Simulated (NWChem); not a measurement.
## Property calculation of C$_{2}$H$_{5}$FSi (part 1 of 2)

C$_{2}$H$_{5}$FSi, computed with Slater/6-31G**, UKS (NWChem 7.3.0).

The geometry comes from this level: GFN2-xTB.

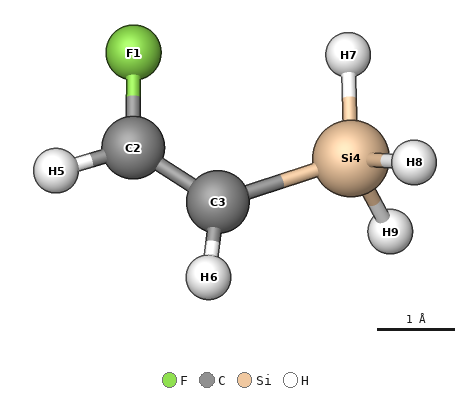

Figure 1. The structure as given in the input (ball-and-stick view, seen at a tilt; atoms are numbered from 1 in the order of the input). Bond lengths as drawn: C–C 1.32 Å, C–F 1.35 Å, C–H 1.08 Å, C–Si 1.89 Å and H–Si 1.46 to 1.47 Å.

**The input**
```
start c2h5fsi
title "C2H5FSi properties"
memory total 2200 mb
geometry units angstrom noautosym nocenter
   zmatrix
     F
     C 1 r2
     C 2 r3 1 a3
     Si 3 r4 2 a4 1 d4
     H 2 r5 3 a5 4 d5
     H 3 r6 2 a6 5 d6
     H 4 r7 3 a7 6 d7
     H 4 r8 7 a8 3 d8
     H 4 r9 7 a9 8 d9
   variables
     r2 1.3457
     r3 1.318729
     a3 122.38288
     r4 1.886055
     a4 125.41763
     d4 0.04519
     r5 1.083489
     a5 126.92917
     d5 179.97794
     r6 1.079896
     a6 116.00848
     d6 -0.03007
     r7 1.457971
     a7 110.45382
     d7 -179.29892
     r8 1.466078
     a8 110.99576
     d8 -118.75194
     r9 1.465858
     a9 110.91003
     d9 -122.47222
   end
end
basis
   * library 6-31G**
end
dft
   xc slater
   odft
   grid medium
   direct
   mulliken
   print low
end
property
   efieldgrad
   quadrupole
   dipole
   octupole
end
task dft property
```

Command:
```bash
nwchem c2h5fsi.nw > c2h5fsi.out
```

**Log**
```
Northwest Computational Chemistry Package (NWChem) 7.3.0
             --------------------------------------------------------

           Job information
           ---------------

    nwchem branch   = 7.3.0
    use scalapack   = T
    input           = c2h5fsi.nw
    prefix          = c2h5fsi.
    data base       = ./c2h5fsi.db
    status          = startup
    nproc           =        1

           Memory information
           ------------------

    heap     =     72089596 doubles =      550.0 Mbytes
    stack    =     72089601 doubles =      550.0 Mbytes
    global   =    144179200 doubles =     1100.0 Mbytes (distinct from heap & stack)
    total    =    288358397 doubles =     2200.0 Mbytes
    verify   = yes
    hardfail = no

           Directory information
           ---------------------

  0 permanent = .
  0 scratch   = .

                                NWChem Input Module
                                -------------------

                                C2H5FSi properties
                                ------------------

 Scaling coordinates for geometry "geometry" by  1.889725989
 (inverse scale =  0.529177249)

                             Geometry "geometry" -> ""
                             -------------------------

 Output coordinates in angstroms (scale by  1.889725989 to convert to a.u.)

  No.       Tag          Charge          X              Y              Z
 ---- ---------------- ---------- -------------- -------------- --------------
    1 F                    9.0000     0.00000000     0.00000000     0.00000000
    2 C                    6.0000     0.00000000     0.00000000     1.34570000
    3 C                    6.0000     1.11365081     0.00000000     2.05197761
    4 Si                  14.0000     2.85989974     0.00121228     1.33936505
    5 H                    1.0000    -1.01362352    -0.00101659     1.72847243
    6 H                    1.0000     0.99375557    -0.00062979     3.12519711
    7 H                    1.0000     2.81551617     0.01868350    -0.11782550
    8 H                    1.0000     3.53894539     1.19232112     1.85853886
    9 H                    1.0000     3.52970658    -1.20767795     1.82791685

      Atomic Mass
      -----------

      F                 18.998400
      C                 12.000000
      Si                27.976930
      H                  1.007825

 Effective nuclear repulsion energy (a.u.)     152.7080259064

            Nuclear Dipole moment (a.u.)
            ----------------------------
        X                 Y               Z
 ---------------- ---------------- ----------------
   106.9297697200     0.0352476794    89.8743779167

                                Z-matrix (user)
                                --------

 Units are Angstrom for bonds and degrees for angles

      Type          Name      I     J     K     L     M      Value
      ----------- --------  ----- ----- ----- ----- ----- ----------
    1 Stretch      r2          2     1                       1.34570
    2 Stretch      r3          3     2                       1.31873
    3 Bend         a3          3     2     1               122.38288
    4 Stretch      r4          4     3                       1.88606
    5 Bend         a4          4     3     2               125.41763
    6 Torsion      d4          4     3     2     1           0.04519
    7 Stretch      r5          5     2                       1.08349
    8 Bend         a5          5     2     3               126.92917
    9 Torsion      d5          5     2     3     4         179.97794
   10 Stretch      r6          6     3                       1.07990
   11 Bend         a6          6     3     2               116.00848
   12 Torsion      d6          6     3     2     5          -0.03007
   13 Stretch      r7          7     4                       1.45797
   14 Bend         a7          7     4     3               110.45382
   15 Torsion      d7          7     4     3     6        -179.29892
   16 Stretch      r8          8     4                       1.46608
   17 Bend         a8          8     4     7               110.99576
   18 Torsion      d8          8     4     7     3        -118.75194
   19 Stretch      r9          9     4                       1.46586
   20 Bend         a9          9     4     7               110.91003
   21 Torsion      d9          9     4     7     8        -122.47222

            XYZ format geometry
            -------------------
     9
 geometry
 F                     0.00000000     0.00000000     0.00000000
 C                     0.00000000     0.00000000     1.34570000
 C                     1.11365081     0.00000000     2.05197761
 Si                    2.85989974     0.00121228     1.33936505
 H                    -1.01362352    -0.00101659     1.72847243
 H                     0.99375557    -0.00062979     3.12519711
 H                     2.81551617     0.01868350    -0.11782550
 H                     3.53894539     1.19232112     1.85853886
 H                     3.52970658    -1.20767795     1.82791685

 ==============================================================================
                                internuclear distances
 ------------------------------------------------------------------------------
       center one      |      center two      | atomic units |  angstroms
 ------------------------------------------------------------------------------
    2 C                |   1 F                |     2.54300  |     1.34570
    3 C                |   2 C                |     2.49204  |     1.31873
    4 Si               |   3 C                |     3.56413  |     1.88606
    5 H                |   2 C                |     2.04750  |     1.08349
    6 H                |   3 C                |     2.04071  |     1.07990
    7 H                |   4 Si               |     2.75517  |     1.45797
    8 H                |   4 Si               |     2.77049  |     1.46608
    9 H                |   4 Si               |     2.77007  |     1.46586
 ------------------------------------------------------------------------------
                         number of included internuclear distances:          8
 ==============================================================================

 ==============================================================================
                                 internuclear angles
 ------------------------------------------------------------------------------
        center 1       |       center 2       |       center 3       |  degrees
 ------------------------------------------------------------------------------
    1 F                |   2 C                |   3 C                |   122.38
    1 F                |   2 C                |   5 H                |   110.69
    3 C                |   2 C                |   5 H                |   126.93
    2 C                |   3 C                |   4 Si               |   125.42
    2 C                |   3 C                |   6 H                |   116.01
    4 Si               |   3 C                |   6 H                |   118.57
    3 C                |   4 Si               |   7 H                |   110.45
    3 C                |   4 Si               |   8 H                |   107.19
    3 C                |   4 Si               |   9 H                |   107.25
    7 H                |   4 Si               |   8 H                |   111.00
    7 H                |   4 Si               |   9 H                |   110.91
    8 H                |   4 Si               |   9 H                |   109.90
 ------------------------------------------------------------------------------
                            number of included internuclear angles:         12
 ==============================================================================

 Summary of "ao basis" -> "" (cartesian)
 ------------------------------------------------------------------------------
       Tag                 Description            Shells   Functions and Types
 ---------------- ------------------------------  ------  ---------------------
 *                          6-31G**                   on all atoms

                              NWChem Property Module
                              ----------------------

                                C2H5FSi properties

  itol2e modified to match energy
  convergence criterion.

                                 NWChem DFT Module
                                 -----------------

                                C2H5FSi properties

                      Basis "ao basis" -> "ao basis" (cartesian)
                      -----
  [basis functions not shown]

 Summary of "ao basis" -> "ao basis" (cartesian)
 ------------------------------------------------------------------------------
       Tag                 Description            Shells   Functions and Types
 ---------------- ------------------------------  ------  ---------------------
 F                          6-31G**                  6       15   3s2p1d
 C                          6-31G**                  6       15   3s2p1d
 Si                         6-31G**                  8       19   4s3p1d
 H                          6-31G**                  3        5   2s1p

  Caching 1-el integrals
   Time after variat. SCF:      0.2

     ---------------------------------------------
      Total Density - Mulliken Population Analysis
     ---------------------------------------------

    Atom       Charge   Shell Charges
 -----------   ------   -------------------------------------------------------
    1 F    9     9.41   2.00  0.99  3.39  0.84  2.10  0.10
    2 C    6     5.50   2.00  0.71  1.58  0.50  0.68  0.04
    3 C    6     6.65   2.00  0.75  2.07  0.63  1.20  0.00
    4 Si  14    13.54   2.00  2.00  5.97  0.96  1.71  0.28  0.50  0.12
    5 H    1     0.87   0.48  0.37  0.01
    6 H    1     0.79   0.46  0.32  0.02
    7 H    1     1.08   0.48  0.59  0.01
    8 H    1     1.08   0.48  0.60  0.01
    9 H    1     1.08   0.48  0.60  0.01

     --------------------------------------------
      Spin Density - Mulliken Population Analysis
     --------------------------------------------

    Atom       Charge   Shell Charges
 -----------   ------   -------------------------------------------------------
    1 F    9     0.00   0.00  0.00  0.00  0.00  0.00  0.00
    2 C    6     0.00   0.00  0.00  0.00  0.00  0.00  0.00
    3 C    6     0.00   0.00  0.00  0.00  0.00  0.00  0.00
    4 Si  14     0.00   0.00  0.00  0.00  0.00  0.00  0.00  0.00  0.00
    5 H    1     0.00   0.00  0.00  0.00
    6 H    1     0.00   0.00  0.00  0.00
    7 H    1     0.00   0.00  0.00  0.00
    8 H    1     0.00   0.00  0.00  0.00
    9 H    1     0.00   0.00  0.00  0.00
   Time prior to 1st pass:      0.2

           Memory utilization after 1st SCF pass:
           Heap Space remaining (MW):       36.37            36368060
          Stack Space remaining (MW):       72.09            72088564

   convergence    iter        energy       DeltaE   RMS-Dens  Diis-err    time
 ---------------- ----- ----------------- --------- --------- ---------  ------
 d= 0,ls=0.0,diis     1   -463.1086827625 -6.16D+02  8.53D-03  3.55D-01     0.9
                                                     8.53D-03  3.55D-01
 d= 0,ls=0.0,diis     2   -463.0125733130  9.61D-02  5.83D-03  4.62D-01     1.5
                                                     5.83D-03  4.62D-01
 d= 0,ls=0.0,diis     3   -463.1494640049 -1.37D-01  2.29D-03  9.52D-02     2.1
                                                     2.29D-03  9.52D-02
 d= 0,ls=0.0,diis     4   -463.1854251215 -3.60D-02  9.92D-04  8.24D-03     2.7
                                                     9.92D-04  8.24D-03
 d= 0,ls=0.0,diis     5   -463.1899384414 -4.51D-03  2.51D-04  1.05D-03     3.3
                                                     2.51D-04  1.05D-03
  Resetting Diis
 d= 0,ls=0.0,diis     6   -463.1903421924 -4.04D-04  7.89D-05  3.13D-05     4.0
                                                     7.89D-05  3.13D-05
 d= 0,ls=0.0,diis     7   -463.1903607102 -1.85D-05  4.01D-05  3.02D-06     4.6
                                                     4.01D-05  3.02D-06
 d= 0,ls=0.0,diis     8   -463.1903570585  3.65D-06  2.71D-05  1.07D-05     5.3
                                                     2.71D-05  1.07D-05
 d= 0,ls=0.0,diis     9   -463.1903621243 -5.07D-06  7.00D-06  5.12D-07     6.0
                                                     7.00D-06  5.12D-07
 d= 0,ls=0.0,diis    10   -463.1903623384 -2.14D-07  1.58D-06  3.10D-08     6.6
                                                     1.58D-06  3.10D-08
 d= 0,ls=0.0,diis    11   -463.1903623558 -1.75D-08  3.64D-07  2.76D-09     7.3
                                                     3.64D-07  2.76D-09

         Total DFT energy =     -463.190362355833
      One electron energy =     -948.789114293358
           Coulomb energy =      371.491788809430
    Exchange-Corr. energy =      -38.601062778267
 Nuclear repulsion energy =      152.708025906363

 Numeric. integr. density =       39.999996212445

     Total iterative time =      7.1s

     ---------------------------------------------
      Total Density - Mulliken Population Analysis
     ---------------------------------------------

    Atom       Charge   Shell Charges
 -----------   ------   -------------------------------------------------------
    1 F    9     9.19   1.99  0.93  3.27  0.97  1.97  0.06
    2 C    6     5.87   1.99  0.71  1.96  0.47  0.72  0.02
    3 C    6     6.26   1.99  0.68  2.07  0.59  0.95 -0.02
    4 Si  14    13.87   2.00  1.98  5.95  1.11  1.98  0.27  0.53  0.05
    5 H    1     0.89   0.51  0.38  0.01
    6 H    1     0.87   0.49  0.36  0.01
    7 H    1     1.01   0.47  0.53  0.00
    8 H    1     1.02   0.47  0.54  0.00
    9 H    1     1.02   0.47  0.54  0.00

     --------------------------------------------
      Spin Density - Mulliken Population Analysis
     --------------------------------------------

    Atom       Charge   Shell Charges
 -----------   ------   -------------------------------------------------------
    1 F    9     0.00   0.00 -0.00  0.00  0.00  0.00 -0.00
    2 C    6    -0.00  -0.00  0.00 -0.00 -0.00 -0.00  0.00
    3 C    6     0.00  -0.00 -0.00 -0.00  0.00  0.00  0.00
    4 Si  14     0.00  -0.00  0.00 -0.00 -0.00 -0.00  0.00 -0.00  0.00
    5 H    1     0.00  -0.00  0.00  0.00
    6 H    1    -0.00  -0.00 -0.00  0.00
    7 H    1    -0.00  -0.00 -0.00 -0.00
    8 H    1     0.00   0.00  0.00  0.00
    9 H    1    -0.00  -0.00 -0.00  0.00

     -------------------------------------------
      Total Density - Lowdin Population Analysis
     -------------------------------------------
```

The NWChem run behind this (9 atoms in its input) took 8.1 s of wall time on one thread of AMD EPYC 9R45 (Zen 5). The host was shared with other jobs, which can slow a run.
